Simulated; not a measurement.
# BPd3C (built on the sites of a database entry of AlPt3C): a soft mode frozen in, part 2 of 3

Which phase does BPd3C (built on the sites of a database entry of AlPt3C) fall into along its unstable mode, and how much energy does it gain?

DFT PBEsol, scalar-relativistic, plane waves, PAW.

So far, highest frequency on the path or at a solved wavevector (cm⁻¹): step 2 (the dispersion) 712. Also lowest frequency on the path (cm⁻¹): step 2 -295.

The structure was built from a prototype and need not be the compound's stable phase.

## Step 6: Relaxation from the frozen mode

Starting from the lowest point found, all atoms and the cell are let go, so that strain and other modes of the same symmetry can join in.

input.yaml reads:

```yaml
crystal:
  lattice:
    - [4.0038716247, 0.0, 0.0]
    - [0.0, 4.0038716247, 0.0]
    - [0.0, 0.0, 4.0038716247]
  atoms:
    - { symbol: B, position: [0.0, 0.1498549545, 0.0] }
    - { symbol: Pd, position: [0.0, 0.487841744, 0.5] }
    - { symbol: Pd, position: [0.5, 0.0057870792, 0.5] }
    - { symbol: Pd, position: [0.5, 0.487841744, 0.0] }
    - { symbol: C, position: [0.5, 0.5293039858, 0.5] }
kpoints:
  mp_grid: { grid: [8, 8, 8] }
hamiltonian:
  xc: pbesol
scf:
  occupations: { method: methfessel_paxton, width: 0.15 }
output:
  forces: true
  stress: true
  eigenvalues: true
relax:
  adjacent_minimum: "off"
  f_tol: 0.002
  max_steps: 120
  cell: { stress_tol: 0.03 }
```

Run with:

```
$ dft run input.yaml --threads 8 --pin off --max-ram 14336MiB --backend cpu --events-out ev --progress --plain --runs-dir out
```

Numbers of over 12 decimals in the logs are rounded to 6 here.

Log:

```text
[...]
Crystal: 5 atoms, lattice volume = 64.186 Å³
Basis set: ecut = 420 eV, 1237 PW (Γ), exchange–correlation on 54×54×54 points (8 copies of the dense FFT grid, shifted against one another)
Bands: 37, of which v1, the nominal top of the filled ones, is band 31 counted from 1 (30 counted from 0)
Symmetry: 8 space group operations
[...]
k-points: 75 of 512 (time reversal used)
[...]
SCF iter   1: F=—  HF=-21115.406817 eV  |F-HF|=—  |Δ(HF+E_count)|=         —  Δρ=1.41e-2  dr2=2.02e-1  ethr=1.77e-3  ⟨swp⟩=5.2  Hψ=10537  notcnv=0
[...]
SCF iter   7: F=-21115.358662 eV  HF=-21115.358662 eV  |F-HF|=1.61e-8  |Δ(HF+E_count)|=   5.71e-8  S|Δr|=    0.00e0  Δρ=6.17e-6  dr2=3.83e-8  ethr=1.64e-10  ⟨swp⟩=8.1  Hψ=10792  notcnv=0
SCF 1 converged in 7 iterations: F = -21115.358662 eV  dr2 = 3.83e-8
[...]
relax step   1: F+E_penalty+E_count = -21115.35866220 eV  Δ(F+E_penalty+E_count) = +0.000e0 eV  max|allowed force component| = 1.439e0 eV/Å  Δτ_max = 0.0000 Å  P = +3.574 GPa  Ω = 64.186 Å³  (7 SCF iters, dr2 threshold 1.00e-7 eV, accepted)
Crystal: 5 atoms, lattice volume = 66.271 Å³
Basis set: ecut = 420 eV, 1325 PW (Γ), exchange–correlation on 54×54×54 points (8 copies of the dense FFT grid, shifted against one another)
[...]
iter 1 solved again at ethr=2.58e-4 eV; its pass at ethr=3.10e-3 eV (dr2=1.58e-1 eV) is discarded
[...]
SCF iter   7: F=-21115.847919 eV  HF=-21115.847919 eV  |F-HF|=9.51e-8  |Δ(HF+E_count)|=   1.81e-7  S|Δr|=    0.00e0  Δρ=1.55e-5  dr2=2.21e-7  ethr=8.20e-10  ⟨swp⟩=5.1  Hψ=10608  notcnv=0
SCF 2 converged in 7 iterations: F = -21115.847919 eV  dr2 = 2.21e-7
relax step   2: F+E_penalty+E_count = -21115.84791863 eV  Δ(F+E_penalty+E_count) = -4.893e-1 eV  max|allowed force component| = 1.311e0 eV/Å  Δτ_max = 0.1951 Å  P = +0.423 GPa  Ω = 66.271 Å³  energy of the carried Pulay correction = -1.951e-3 eV  (7 SCF iters, dr2 threshold 5.00e-7 eV, accepted)
Crystal: 5 atoms, lattice volume = 66.375 Å³
[...]
SCF iter   7: F=-21116.138632 eV  HF=-21116.138632 eV  |F-HF|=1.44e-9  |Δ(HF+E_count)|=   6.58e-8  S|Δr|=    0.00e0  Δρ=8.09e-6  dr2=2.85e-8  ethr=8.20e-10  ⟨swp⟩=8.3  Hψ=10995  notcnv=0
SCF 3 converged in 7 iterations: F = -21116.138632 eV  dr2 = 2.85e-8
relax step   3: F+E_penalty+E_count = -21116.13863229 eV  Δ(F+E_penalty+E_count) = -2.907e-1 eV  max|allowed force component| = 5.372e-1 eV/Å  Δτ_max = 0.1913 Å  P = +5.363 GPa  Ω = 66.375 Å³  energy of the carried Pulay correction = -2.046e-3 eV  (7 SCF iters, dr2 threshold 5.00e-7 eV, accepted)
[... from here on, the SCF cycles and remarks between the steps are left out ...]
relax step   4: F+E_penalty+E_count = -21116.20414887 eV  Δ(F+E_penalty+E_count) = -6.552e-2 eV  max|allowed force component| = 2.121e-1 eV/Å  Δτ_max = 0.1640 Å  P = -2.000 GPa  Ω = 70.464 Å³  energy of the carried Pulay correction = -5.692e-3 eV  (7 SCF iters, dr2 threshold 5.00e-7 eV, accepted)
relax step   5: F+E_penalty+E_count = -21116.21439386 eV  Δ(F+E_penalty+E_count) = -1.024e-2 eV  max|allowed force component| = 1.008e-1 eV/Å  Δτ_max = 0.0295 Å  P = -0.351 GPa  Ω = 69.524 Å³  energy of the carried Pulay correction = -4.873e-3 eV  (6 SCF iters, dr2 threshold 5.00e-7 eV, accepted)
relax step   6: F+E_penalty+E_count = -21116.21516805 eV  Δ(F+E_penalty+E_count) = -7.742e-4 eV  max|allowed force component| = 4.109e-2 eV/Å  Δτ_max = 0.0130 Å  P = -0.109 GPa  Ω = 69.380 Å³  energy of the carried Pulay correction = -4.747e-3 eV  (5 SCF iters, dr2 threshold 5.00e-7 eV, accepted)
relax step   7: F+E_penalty+E_count = -21116.21553902 eV  Δ(F+E_penalty+E_count) = -3.710e-4 eV  max|allowed force component| = 1.090e-2 eV/Å  Δτ_max = 0.0028 Å  P = +0.094 GPa  Ω = 69.289 Å³  energy of the carried Pulay correction = -4.667e-3 eV  (4 SCF iters, dr2 threshold 2.37e-7 eV, accepted)
relax step   8: F+E_penalty+E_count = -21116.21607982 eV  Δ(F+E_penalty+E_count) = -5.408e-4 eV  max|allowed force component| = 1.731e-2 eV/Å  Δτ_max = 0.0112 Å  P = +0.250 GPa  Ω = 69.189 Å³  energy of the carried Pulay correction = -4.579e-3 eV  (5 SCF iters, dr2 threshold 2.60e-7 eV, accepted)
relax step   9: F+E_penalty+E_count = -21116.17830521 eV  Δ(F+E_penalty+E_count) = +3.777e-2 eV  max|allowed force component| = 3.796e-1 eV/Å  Δτ_max = 0.1921 Å  P = +2.180 GPa  Ω = 67.687 Å³  energy of the carried Pulay correction = -3.241e-3 eV  (6 SCF iters, dr2 threshold 4.53e-7 eV, rejected (line search))
relax step  10: F+E_penalty+E_count = -21116.21652630 eV  Δ(F+E_penalty+E_count) = -4.465e-4 eV  max|allowed force component| = 2.067e-2 eV/Å  Δτ_max = 0.0177 Å  P = -0.568 GPa  Ω = 69.548 Å³  energy of the carried Pulay correction = -4.895e-3 eV  (10 SCF iters, accepted)
relax step  11: F+E_penalty+E_count = -21116.21983903 eV  Δ(F+E_penalty+E_count) = -3.313e-3 eV  max|allowed force component| = 7.860e-2 eV/Å  Δτ_max = 0.0690 Å  P = -0.690 GPa  Ω = 69.463 Å³  energy of the carried Pulay correction = -4.820e-3 eV  (6 SCF iters, dr2 threshold 5.00e-7 eV, accepted)
relax step  12: F+E_penalty+E_count = -21116.21855613 eV  Δ(F+E_penalty+E_count) = +1.283e-3 eV  max|allowed force component| = 2.106e-1 eV/Å  Δτ_max = 0.0217 Å  P = +0.472 GPa  Ω = 69.337 Å³  energy of the carried Pulay correction = -4.709e-3 eV  (5 SCF iters, dr2 threshold 5.00e-7 eV, rejected (line search))
relax step  13: F+E_penalty+E_count = -21116.22093827 eV  Δ(F+E_penalty+E_count) = -1.099e-3 eV  max|allowed force component| = 2.766e-2 eV/Å  Δτ_max = 0.0105 Å  P = -0.081 GPa  Ω = 69.317 Å³  energy of the carried Pulay correction = -4.692e-3 eV  (9 SCF iters, accepted)
relax step  14: F+E_penalty+E_count = -21116.22101734 eV  Δ(F+E_penalty+E_count) = -7.907e-5 eV  max|allowed force component| = 2.039e-2 eV/Å  Δτ_max = 0.0040 Å  P = +0.092 GPa  Ω = 69.254 Å³  energy of the carried Pulay correction = -4.637e-3 eV  (5 SCF iters, dr2 threshold 1.05e-7 eV, accepted)
relax step  15: F+E_penalty+E_count = -21116.22102200 eV  Δ(F+E_penalty+E_count) = -4.666e-6 eV  max|allowed force component| = 1.289e-3 eV/Å  Δτ_max = 0.0008 Å  P = -0.011 GPa  Ω = 69.292 Å³  energy of the carried Pulay correction = -4.670e-3 eV  (4 SCF iters, dr2 threshold 7.56e-8 eV, accepted)
relax step  16: F+E_penalty+E_count = -21116.22980863 eV  Δ(F+E_penalty+E_count) = -8.787e-3 eV  max|allowed force component| = 1.906e-3 eV/Å  Δτ_max = 0.0000 Å  P = +0.173 GPa  Ω = 69.292 Å³  stress off target by 4.14e-1 GPa  SCF on the basis re-selected at this cell (its energy is not comparable with the rows above)  (7 SCF iters)
relax step  17: F+E_penalty+E_count = -21116.23061567 eV  Δ(F+E_penalty+E_count) = -8.070e-4 eV  max|allowed force component| = 3.044e-2 eV/Å  Δτ_max = 0.0232 Å  P = +0.198 GPa  Ω = 69.373 Å³  energy of the carried Pulay correction = -7.572e-5 eV  (5 SCF iters, dr2 threshold 4.29e-7 eV, accepted)
relax step  18: F+E_penalty+E_count = -21116.23054608 eV  Δ(F+E_penalty+E_count) = +6.959e-5 eV  max|allowed force component| = 1.131e-2 eV/Å  Δτ_max = 0.0052 Å  P = -0.051 GPa  Ω = 69.524 Å³  energy of the carried Pulay correction = -2.134e-4 eV  (5 SCF iters, dr2 threshold 2.02e-7 eV, accepted)
relax step  19: F+E_penalty+E_count = -21116.23062317 eV  Δ(F+E_penalty+E_count) = -7.709e-5 eV  max|allowed force component| = 2.754e-3 eV/Å  Δτ_max = 0.0027 Å  P = -0.000 GPa  Ω = 69.473 Å³  energy of the carried Pulay correction = -1.671e-4 eV  (5 SCF iters, dr2 threshold 7.99e-9 eV, accepted)
relax step  20: F+E_penalty+E_count = -21116.23062173 eV  Δ(F+E_penalty+E_count) = +1.443e-6 eV  max|allowed force component| = 1.070e-5 eV/Å  Δτ_max = 0.0002 Å  P = +0.000 GPa  Ω = 69.475 Å³  energy of the carried Pulay correction = -1.688e-4 eV  (4 SCF iters, dr2 threshold 4.74e-10 eV, accepted)
[...]
SCF iter   6: F=-21116.230856 eV  HF=-21116.230856 eV  |F-HF|=3.64e-12  |Δ(HF+E_count)|=  5.82e-11  S|Δr|=    0.00e0  Δρ=8.59e-8  dr2=5.07e-12  ethr=1.00e-12  ⟨swp⟩=5.0  Hψ=13326  notcnv=0
SCF 21 converged in 6 iterations: F = -21116.230856 eV  dr2 = 5.07e-12
relax step  21: F+E_penalty+E_count = -21116.23085583 eV  Δ(F+E_penalty+E_count) = -2.341e-4 eV  max|allowed force component| = 1.947e-4 eV/Å  Δτ_max = 0.0000 Å  P = +0.001 GPa  Ω = 69.475 Å³  stress off target by 1.54e-2 GPa  SCF on the basis re-selected at this cell (its energy is not comparable with the rows above)  (6 SCF iters)
[...]
SCF converged after 6 iterations
[...]
Free energy (F): -21116.230856 eV
[...]
Internal energy: -21116.233344 eV  (E = F + TS)
E sigma→0 (E₀):  -21116.231478 eV
Entropy (-TS):   0.002488 eV (0.498 meV/atom)
Fermi energy:    14.711250 eV
[...]
--- Forces (eV/Å), atoms counted from 1 ---
  atom   1  B      0.00000000     0.00000376    -0.00000000
  atom   2  Pd     0.00000000    -0.00005549    -0.00000000
  atom   3  Pd    -0.00000000     0.00019468     0.00000000
  atom   4  Pd    -0.00000000    -0.00005549     0.00000000
  atom   5  C     -0.00000000    -0.00008750     0.00000000
  max |Σ_I F_I| component: 4.00e-8 eV/Å
--- Stress (GPa, compression-positive) ---
       -0.006279       0.000000       0.000000
        0.000000       0.015444       0.000000
        0.000000       0.000000      -0.006279
  P = ⅓ Tr σ = 0.0010 GPa (0.010 kbar)
--- Band table (eV; the first three rows and the last of 75) ---
  k-point 0: bands = [... 27 lower, 13.0893, 13.0914, 13.2662, 13.2662, 15.5507, 17.0438, 17.0438, 18.7351, ... 2 higher]
  k-point 1: bands = [... 27 lower, 13.0076, 13.0838, 13.6130, 13.6427, 15.5472, 16.9505, 17.0871, 18.7603, ... 2 higher]
  k-point 2: bands = [... 27 lower, 12.9879, 13.0474, 14.1107, 14.3046, 15.5067, 16.8231, 17.1903, 18.5026, ... 2 higher]
  k-point 74: bands = [... 27 lower, 12.7349, 13.2056, 14.3307, 14.3307, 15.1477, 15.1477, 15.7892, 15.8828, ... 2 higher]
--- Relaxed structure (19 steps of the walk, 17 accepted, 2 SCFs on fresh bases) ---
  F+E_penalty+E_count = -21116.23085583 eV   max|allowed force component| = 1.947e-4 eV/Å   (the final SCF, on the basis selected at the relaxed cell)
  cell:  # Å, volume = 69.4749 Å³
    - [3.991787, 0, 0]
    - [0, 4.360068, 0.0]
    - [0, 0.0, 3.991787]
  atoms:
    - { symbol: B, position: [0, 0.253102, 0.0] }
    - { symbol: Pd, position: [0, 0.432031, 0.5] }
    - { symbol: Pd, position: [0.5, -0.00995524, 0.5] }
    - { symbol: Pd, position: [0.5, 0.432031, 0] }
    - { symbol: C, position: [0.5, 0.553420, 0.5] }
```

The job ended after 43 s (8 threads of Arm Neoverse V2, shared host; peak memory 0.52 GiB).

The steps of the relaxation:

```
step  energy less that of the first step (eV)  largest force component (eV/Å)  pressure (GPa)  volume (Å³)
   1                                   0.0000                          1.4392            3.57        64.19
   2                                  -0.4893                          1.3114            0.42        66.27
   3                                  -0.7800                          0.5372            5.36        66.37
   4                                  -0.8455                          0.2121           -2.00        70.46
   5                                  -0.8557                          0.1008           -0.35        69.52
   6                                  -0.8565                          0.0411           -0.11        69.38
   7                                  -0.8569                          0.0109            0.09        69.29
   8                                  -0.8574                          0.0173            0.25        69.19
   9                                  -0.8196                          0.3796            2.18        67.69
  10                                  -0.8579                          0.0207           -0.57        69.55
  11                                  -0.8612                          0.0786           -0.69        69.46
  12                                  -0.8599                          0.2106            0.47        69.34
  13                                  -0.8623                          0.0277           -0.08        69.32
  14                                  -0.8624                          0.0204            0.09        69.25
  15                                  -0.8624                          0.0013           -0.01        69.29
 16*                                  -0.8711                          0.0019            0.17        69.29
  17                                  -0.8720                          0.0304            0.20        69.37
  18                                  -0.8719                          0.0113           -0.05        69.52
  19                                  -0.8720                          0.0028            0.00        69.47
  20                                  -0.8720                          0.0000            0.00        69.47
 21*                                  -0.8722                          0.0002            0.00        69.47
```

Relaxation steps marked * repeat the geometry before them on a plane-wave basis chosen anew for their cell, so energy and pressure can jump there. Relaxation steps 9, 12 were tried and not accepted.

The run keeps the 8 symmetry operations that it works with, so distortions that break them were not tested.

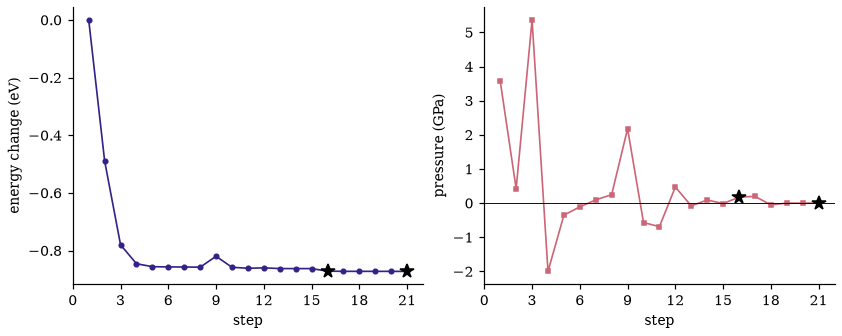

Energy and pressure along the relaxation. Stars mark steps on a basis chosen anew.

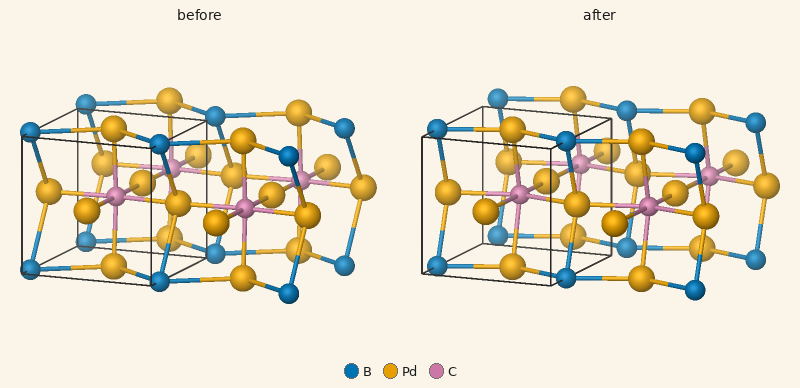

Before and after, at one scale.

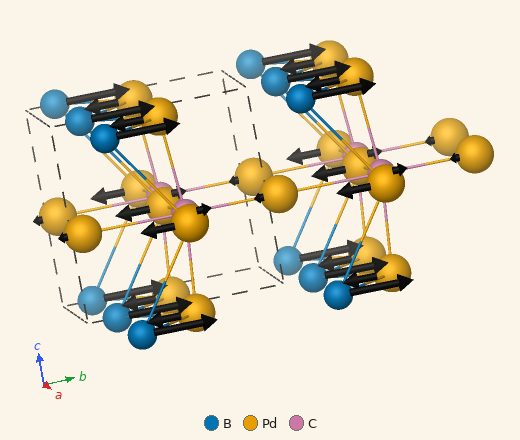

Displacements in the relaxation, exaggerated, measured against the changing cell; the longest in the cell stands for 0.45 Å. 2×2×1 cells are drawn. Some periodic images of atoms are drawn too.

```
conventional cell, symmetrised  before  after  change
                         a (Å)   4.004  3.992  -0.3 %
                         b (Å)   4.004  3.992  -0.3 %
                         c (Å)   4.004  4.360  +8.9 %
              volume (Å³/atom)   12.84  13.89  +8.2 %
```

The atoms that moved most (Å, as changes of fractional coordinates times the final cell):

```
atom     dx      dy     dz  length
  B1  0.000   0.450  0.000   0.450
 Pd2  0.000  -0.243  0.000   0.243
 Pd4  0.000  -0.243  0.000   0.243
  C5  0.000   0.105  0.000   0.105
 Pd3  0.000  -0.069  0.000   0.069
```

The relaxed structure:

```cif
data_structure
_symmetry_space_group_name_H-M 'P 1'
_symmetry_Int_Tables_number 1
_cell_length_a 3.9918
_cell_length_b 4.3601
_cell_length_c 3.9918
_cell_angle_alpha 90.000
_cell_angle_beta 90.000
_cell_angle_gamma 90.000
_cell_volume 69.47
loop_
_atom_site_label
_atom_site_type_symbol
_atom_site_fract_x
_atom_site_fract_y
_atom_site_fract_z
_atom_site_occupancy
B1 B 0.00000 0.25310 0.00000 1
Pd2 Pd 0.00000 0.43203 0.50000 1
Pd3 Pd 0.50000 0.99004 0.50000 1
Pd4 Pd 0.50000 0.43203 0.00000 1
C5 C 0.50000 0.55342 0.50000 1
```

This step gave:

```yaml
pressure: 9.62e-4 GPa
volume_per_atom: 13.89 Å³
```

The distorted start has space group P4mm; the relaxation ends in P4mm.

## Step 7: The new phase in its own primitive cell

The relaxed structure is symmetrised, reduced to its primitive cell and relaxed tightly, as its phonons need.

input.yaml, the sections that differ from step 6:

```yaml
crystal:
  lattice:
    - [3.9917865663, 0.0, 0.0]
    - [0.0, 3.9917865663, 0.0]
    - [0.0, 0.0, 4.3600681043]
  atoms:
    - { symbol: B, position: [0.0, 0.0, 0.7468977353] }
    - { symbol: Pd, position: [0.0, 0.5, 0.5679688862] }
    - { symbol: Pd, position: [0.5, 0.5, 0.0099552393] }
    - { symbol: Pd, position: [0.5, 0.0, 0.5679688862] }
    - { symbol: C, position: [0.5, 0.5, 0.4465797454] }
relax:
  adjacent_minimum: "off"
  f_tol: 0.001
  max_steps: 60
  cell: { stress_tol: 0.01 }
# kpoints, hamiltonian, scf, output: as in step 6
```

Log:

```text
[...]
Crystal: 5 atoms, lattice volume = 69.475 Å³
Basis set: ecut = 420 eV, 1351 PW (Γ), exchange–correlation on 54×54×60 points (8 copies of the dense FFT grid, shifted against one another)
Bands: 37, of which v1, the nominal top of the filled ones, is band 31 counted from 1 (30 counted from 0)
Symmetry: 8 space group operations
[...]
k-points: 75 of 512 (time reversal used)
[...]
--- Relaxed structure (2 steps of the walk, 2 accepted, 1 SCFs on fresh bases) ---
[...]
cell:  # Å, volume = 69.4768 Å³
    - [3.991696, 0.0, 0]
    - [0.0, 3.991696, 0.0]
    - [0, 0.0, 4.360388]
  atoms:
    - { symbol: B, position: [0, 0.0, 0.746900] }
    - { symbol: Pd, position: [0, 0.5, 0.567970] }
    - { symbol: Pd, position: [0.5, 0.5, 0.00996365] }
    - { symbol: Pd, position: [0.5, 0.0, 0.567970] }
    - { symbol: C, position: [0.5, 0.5, 0.446566] }
[key lines of the parts left out:]
SCF converged after 7 iterations
Free energy (F): -21116.230852 eV
Fermi energy:    14.710781 eV
P = ⅓ Tr σ = -0.0010 GPa (-0.010 kbar)
```

Elapsed: 6.6 s, on 8 threads; peak memory 0.51 GiB; 48 s of CPU time.

Little changed from the start: no atom moved by 0.005 Å and no cell edge by 0.1 %.

This step gave:

- pressure: -0.001036 GPa
- volume per atom: 13.90 Å³

The largest force component left is 0.92 meV/Å and the pressure is -0.001 GPa, within the tolerances set. The cell now holds 13.90 Å³/atom.

(Part 2 of 3 ends here.)

[Logs are printed without paths, hosts, clocks, repeated set-up lines and the standing remarks that a program may print on its own settings, such as how far it seeks lower states.]

[Hosts, paths, dates, database ids (printed as entryN), source tags and the programs' standing remarks are cut or masked in the printed files.]
